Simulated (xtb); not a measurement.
**Geometry relaxation, with input and output: CH₈OSSi₂ (part 1 of 4)**

CH₈OSSi₂, SMILES O[SiH](S)C[SiH3], computed with GFN2-xTB (xtb 6.7.1).

The geometry comes from this level: GFN2-xTB.

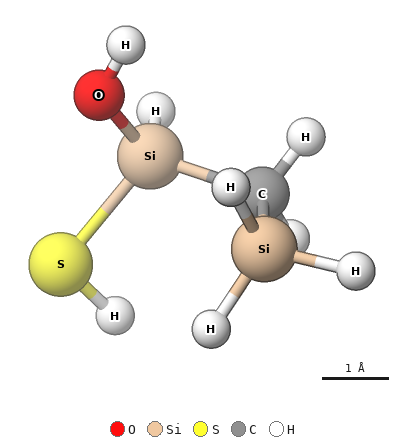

Figure 1. The starting structure (ball-and-stick view, seen at a tilt).

### Summary

```tsv
quantity	value
outcome	converged
electrons treated	32
total energy	−17.054598 hartree
dispersion energy	−0.010119 hartree
basis functions	46
HOMO	−10.05 eV
LUMO	−5.14 eV
zero-point energy	0.081541 hartree
dipole moment	4.18 D
wavenumbers, lowest and highest	40 and 3682 cm⁻¹
hardware	1 thread of Arm Neoverse V2, 128 GiB of memory available, shared host
wall time	0.54 s
peak memory	0.072 GiB
```

### Input (struc.xyz)
```
13

O      0.18651000     1.97513000     1.03148000
Si    -0.89819000     0.96205000     0.38394000
S     -1.52510000    -0.14027000     2.11348000
C     -0.16330000    -0.17642000    -0.94024000
Si     1.38891000    -1.14924000    -0.41319000
H      0.74688000     2.52602000     0.49515000
H     -2.04671000     1.70750000    -0.13009000
H     -2.19615000    -1.06619000     1.44337000
H      0.07801000     0.42792000    -1.81497000
H     -0.92512000    -0.88191000    -1.26975000
H      1.84015000    -1.93765000    -1.56449000
H      2.44504000    -0.20635000    -0.03434000
H      1.06908000    -2.04059000     0.69965000
```

### File .CHRG
```
0
```

### File .UHF
```
0
```

Command:
```bash
xtb struc.xyz --gfn 2 --ohess vtight > xtb.out
```

### The program's output
```
* xtb version 6.7.1
   ID    Z sym.   atoms
    1    8 O      1
    2   14 Si     2, 5
    3   16 S      3
    4    6 C      4
    5    1 H      6-13

           -------------------------------------------------
          |                Calculation Setup                |
           -------------------------------------------------

          program call               : xtb struc.xyz --gfn 2 --ohess vtight
          coordinate file            : struc.xyz
          omp threads                :                     1

           -------------------------------------------------
          |                 G F N 2 - x T B                 |
           -------------------------------------------------

      * Hamiltonian:
        H0-scaling (s, p, d)           1.850000    2.230000    2.230000
        zeta-weighting                 0.500000
      * Dispersion:
        s8                             2.700000
        a1                             0.520000
        a2                             5.000000
        s9                             5.000000
      * Repulsion:
        kExp                           1.500000    1.000000
        rExp                           1.000000
      * Coulomb:
        alpha                          2.000000
        third order                    shell-resolved
        anisotropic                    true
        a3                             3.000000
        a5                             4.000000
        cn-shift                       1.200000
        cn-exp                         4.000000
        max-rad                        5.000000

          ...................................................
          :                      SETUP                      :
          :.................................................:
          :  # basis functions                  46          :
          :  # atomic orbitals                  43          :
          :  # shells                           21          :
          :  # electrons                        32          :
          :  max. iterations                   250          :
          :  Hamiltonian                  GFN2-xTB          :
          :  restarted?                      false          :
          :  GBSA solvation                  false          :
          :  PC potential                    false          :
          :  electronic temp.          300.0000000     K    :
          :  accuracy                    1.0000000          :
          :  -> integral cutoff          0.2500000E+02      :
          :  -> integral neglect         0.1000000E-07      :
          :  -> SCF convergence          0.1000000E-05 Eh   :
          :  -> wf. convergence          0.1000000E-03 e    :
          :  Broyden damping             0.4000000          :
          :  net charge                          0          :
          :  unpaired electrons                  0          :
          ...................................................

 iter      E             dE          RMSdq      gap      omega  full diag
   1    -17.0545986 -0.170546E+02  0.720E+00    6.00       0.0  T
   2    -17.1824205 -0.127822E+00  0.293E+00    4.65       1.0  T
   3    -17.1825118 -0.913182E-04  0.240E+00    4.87       1.0  T
   4    -17.1985237 -0.160120E-01  0.105E+00    4.83       1.0  T
   5    -17.1991216 -0.597868E-03  0.603E-01    4.92       1.0  T
   6    -17.1993803 -0.258665E-03  0.312E-01    4.94       1.0  T
   7    -17.1994836 -0.103332E-03  0.919E-02    4.92       1.0  T
   8    -17.1994856 -0.194579E-05  0.329E-02    4.91       1.0  T
   9    -17.1994861 -0.495722E-06  0.866E-03    4.91       3.2  T
  10    -17.1994861 -0.880689E-07  0.343E-03    4.91       8.1  T
  11    -17.1994861  0.695614E-09  0.238E-03    4.91      11.7  T
  12    -17.1994862 -0.807227E-08  0.804E-04    4.91      34.5  T
  13    -17.1994862 -0.107920E-08  0.191E-04    4.91     145.3  T

   *** convergence criteria satisfied after 13 iterations ***

         #    Occupation            Energy/Eh            Energy/eV
      -------------------------------------------------------------
         1        2.0000           -0.7822415             -21.2859
       ...           ...                  ...                  ...
        10        2.0000           -0.4742928             -12.9062
        11        2.0000           -0.4383846             -11.9291
        12        2.0000           -0.4282629             -11.6536
        13        2.0000           -0.4239990             -11.5376
        14        2.0000           -0.4080934             -11.1048
        15        2.0000           -0.4021661             -10.9435
        16        2.0000           -0.3692938             -10.0490 (HOMO)
        17                         -0.1888037              -5.1376 (LUMO)
        18                         -0.1866331              -5.0785
        19                         -0.1726036              -4.6968
        20                         -0.1701505              -4.6300
        21                         -0.1469712              -3.9993
       ...                                ...                  ...
        43                          0.8697958              23.6683
      -------------------------------------------------------------
                  HL-Gap            0.1804901 Eh            4.9114 eV
             Fermi-level           -0.2790488 Eh           -7.5933 eV

 SCC (total)                   0 d,  0 h,  0 min,  0.009 sec
 SCC setup                      ...        0 min,  0.000 sec (  0.682%)
 Dispersion                     ...        0 min,  0.000 sec (  2.267%)
 classical contributions        ...        0 min,  0.000 sec (  0.084%)
 integral evaluation            ...        0 min,  0.001 sec ( 12.628%)
 iterations                     ...        0 min,  0.005 sec ( 60.538%)
 molecular gradient             ...        0 min,  0.002 sec ( 22.892%)
 printout                       ...        0 min,  0.000 sec (  0.782%)

         :::::::::::::::::::::::::::::::::::::::::::::::::::::
         ::                     SUMMARY                     ::
         :::::::::::::::::::::::::::::::::::::::::::::::::::::
         :: total energy             -17.054594307345 Eh    ::
         :: gradient norm              0.000782300177 Eh/a0 ::
         :: HOMO-LUMO gap              4.911385415330 eV    ::
         ::.................................................::
         :: SCC energy               -17.199457489191 Eh    ::
         :: -> isotropic ES            0.058295074554 Eh    ::
         :: -> anisotropic ES          0.003514997421 Eh    ::
         :: -> anisotropic XC          0.003322998723 Eh    ::
         :: -> dispersion             -0.010122314118 Eh    ::
         :: repulsion energy           0.144863181846 Eh    ::
         :: add. restraining           0.000000000000 Eh    ::
         :: total charge              -0.000000000000 e     ::
         :::::::::::::::::::::::::::::::::::::::::::::::::::::

      -----------------------------------------------------------
     |                   =====================                   |
     |                        A N C O P T                        |
     |                   =====================                   |
     |               Approximate Normal Coordinate               |
     |                Rational Function Optimizer                |
      -----------------------------------------------------------

          ...................................................
          :                      SETUP                      :
          :.................................................:
          :   optimization level         verytight          :
          :   max. optcycles                   260          :
          :   ANC micro-cycles                  20          :
          :   degrees of freedom                33          :
          :.................................................:
          :   RF solver                   davidson          :
          :   write xtbopt.log                true          :
          :   linear?                        false          :
          :   energy convergence         0.1000000E-06 Eh   :
          :   grad. convergence          0.2000000E-03 Eh/α :
          :   maximum RF displ.          1.0000000          :
          :   Hlow (freq-cutoff)         0.1000000E-01      :
          :   Hmax (freq-cutoff)         5.0000000          :
          :   S6 in model hess.         20.0000000          :
          ...................................................

generating ANC from exact Hessian ...
Using Lindh-Hessian (1995)
 Shifting diagonal of input Hessian by    9.3952406647576352E-003
 Lowest  eigenvalues of input Hessian
    0.000000    0.000000    0.000000    0.000000    0.000000    0.000000
    0.010000    0.010303    0.011378    0.012068    0.012652    0.016324
    0.017967    0.020796    0.021236    0.024984    0.025610    0.030433
 Highest eigenvalues
    0.808009    0.854005    0.941659    1.026177    1.152781    1.825856

........................................................................
.............................. CYCLE    1 ..............................
........................................................................

 iter      E             dE          RMSdq      gap      omega  full diag
   1    -17.1994862 -0.171995E+02  0.670E-05    4.91       0.0  T
   2    -17.1994862 -0.822453E-11  0.312E-05    4.91     889.0  T
   3    -17.1994862 -0.308020E-11  0.316E-05    4.91     878.7  T
     SCC iter.                  ...        0 min,  0.002 sec
     gradient                   ...        0 min,  0.002 sec
 * total energy  :   -17.0545943 Eh     change       -0.6853185E-10 Eh
   gradient norm :     0.0007817 Eh/α   predicted     0.0000000E+00 (-100.00%)
   displ. norm   :     0.0106377 α      lambda       -0.1208923E-05
   maximum displ.:     0.0072558 α      in ANC's #4, #1, #3, ...

........................................................................
.............................. CYCLE    2 ..............................
........................................................................

 iter      E             dE          RMSdq      gap      omega  full diag
   1    -17.1993403 -0.171993E+02  0.121E-02    4.91       0.0  T
   2    -17.1993403 -0.147434E-07  0.686E-03    4.91       4.0  T
   3    -17.1993403 -0.467782E-09  0.203E-03    4.91      13.6  T
   4    -17.1993403  0.267648E-08  0.146E-03    4.91      19.1  T
   5    -17.1993403 -0.772392E-08  0.260E-04    4.91     106.8  T
   6    -17.1993403 -0.455955E-10  0.208E-04    4.91     133.4  T
     SCC iter.                  ...        0 min,  0.002 sec
     gradient                   ...        0 min,  0.002 sec
 * total energy  :   -17.0545954 Eh     change       -0.1086652E-05 Eh
   gradient norm :     0.0001621 Eh/α   predicted    -0.6047272E-06 ( -44.35%)
   displ. norm   :     0.0117257 α      lambda       -0.4674869E-06
   maximum displ.:     0.0076511 α      in ANC's #4, #1, #2, ...

........................................................................
.............................. CYCLE    3 ..............................
........................................................................

 iter      E             dE          RMSdq      gap      omega  full diag
   1    -17.1992929 -0.171993E+02  0.131E-02    4.91       0.0  T
   2    -17.1992929 -0.146255E-07  0.766E-03    4.91       3.6  T
   3    -17.1992929 -0.406248E-08  0.224E-03    4.91      12.4  T
   4    -17.1992929  0.430542E-08  0.985E-04    4.91      28.2  T
   5    -17.1992929 -0.573815E-08  0.241E-04    4.91     115.3  T
     SCC iter.                  ...        0 min,  0.002 sec
     gradient                   ...        0 min,  0.002 sec
 * total energy  :   -17.0545959 Eh     change       -0.4848080E-06 Eh
   gradient norm :     0.0002792 Eh/α   predicted    -0.2349345E-06 ( -51.54%)
   displ. norm   :     0.0160358 α      lambda       -0.5002806E-06
   maximum displ.:     0.0101023 α      in ANC's #1, #4, #2, ...

........................................................................
.............................. CYCLE    4 ..............................
........................................................................

 iter      E             dE          RMSdq      gap      omega  full diag
   1    -17.1993121 -0.171993E+02  0.156E-02    4.91       0.0  T
   2    -17.1993121 -0.285274E-07  0.870E-03    4.91       3.2  T
   3    -17.1993121 -0.463541E-08  0.279E-03    4.91       9.9  T
   4    -17.1993121  0.312859E-08  0.172E-03    4.91      16.1  T
   5    -17.1993122 -0.834045E-08  0.484E-04    4.91      57.3  T
   6    -17.1993122 -0.548251E-09  0.297E-04    4.91      93.5  T
     SCC iter.                  ...        0 min,  0.002 sec
     gradient                   ...        0 min,  0.002 sec
 * total energy  :   -17.0545964 Eh     change       -0.5111839E-06 Eh
   gradient norm :     0.0001672 Eh/α   predicted    -0.2506472E-06 ( -50.97%)
   displ. norm   :     0.0195257 α      lambda       -0.5319459E-06
   maximum displ.:     0.0126165 α      in ANC's #1, #2, #4, ...

........................................................................
.............................. CYCLE    5 ..............................
........................................................................

 iter      E             dE          RMSdq      gap      omega  full diag
   1    -17.1993477 -0.171993E+02  0.197E-02    4.91       0.0  T
   2    -17.1993478 -0.343477E-07  0.116E-02    4.91       2.4  T
   3    -17.1993478 -0.878672E-08  0.351E-03    4.91       7.9  T
   4    -17.1993478  0.162496E-07  0.144E-03    4.91      19.3  T
   5    -17.1993478 -0.200907E-07  0.316E-04    4.91      87.8  T
   6    -17.1993478 -0.853149E-10  0.184E-04    4.91     150.7  T
     SCC iter.                  ...        0 min,  0.002 sec
     gradient                   ...        0 min,  0.002 sec
 * total energy  :   -17.0545969 Eh     change       -0.5214396E-06 Eh
   gradient norm :     0.0001738 Eh/α   predicted    -0.2654894E-06 ( -49.09%)
   displ. norm   :     0.0197013 α      lambda       -0.5076531E-06
   maximum displ.:     0.0130301 α      in ANC's #1, #2, #4, ...

........................................................................
.............................. CYCLE    6 ..............................
........................................................................
```
